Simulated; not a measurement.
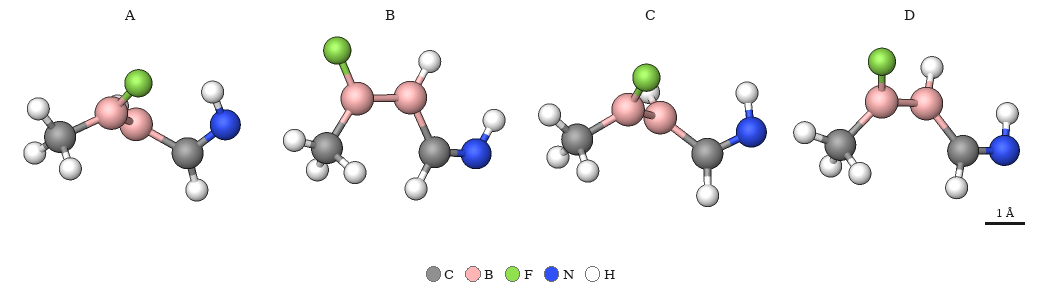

4 geometries from one relaxation of C$_{2}$H$_{6}$B$_{2}$FN (coarse preliminary run), in shuffled order. Style: ball-and-stick. Shown at a tilt.

The start comes from a force field.

Theory: RKS PBE-D4/def2-SVP. (force threshold 0.03 eV/Å; at most 200 steps)

### Put them in the order of the run, from the start to the converged end.

B, D, C, A. They are steps 0, 9, 23, 39, at +20.8 kcal/mol, +4.30 kcal/mol, +0.82 kcal/mol relative to the last. Over 37 accepted moves (39 points after the start) the energy falls by 20.8 kcal/mol. The largest force component goes from 3.5 to 0.016 eV/Å. The line search rejected the trial steps at points 3, 13 of the run, counted from 0. The largest move after the best rigid fit is that of an H atom, 2.23 Å. By element the largest moves are H 2.23 Å, F 1.86 Å, N 1.11 Å, B 1.00 Å, C 0.49 Å. Near-neighbour distances that change, for instance: B–H 1.112 → 1.223 Å, C–H 1.037 → 1.111 Å, B–F 1.423 → 1.356 Å, B–C 1.618 → 1.552 Å. Bond angles that change, for instance: B–C–N 119.9° → 110.4°, C–N–H 121.0° → 112.0°, B–C–H 122.2° → 131.0°. Among other motions, groups turn about B–B by about 110°, B–C by about 110°, B–C by about 40°. The run took 51 s on 4 threads of Arm Neoverse V1, with other jobs on the host.
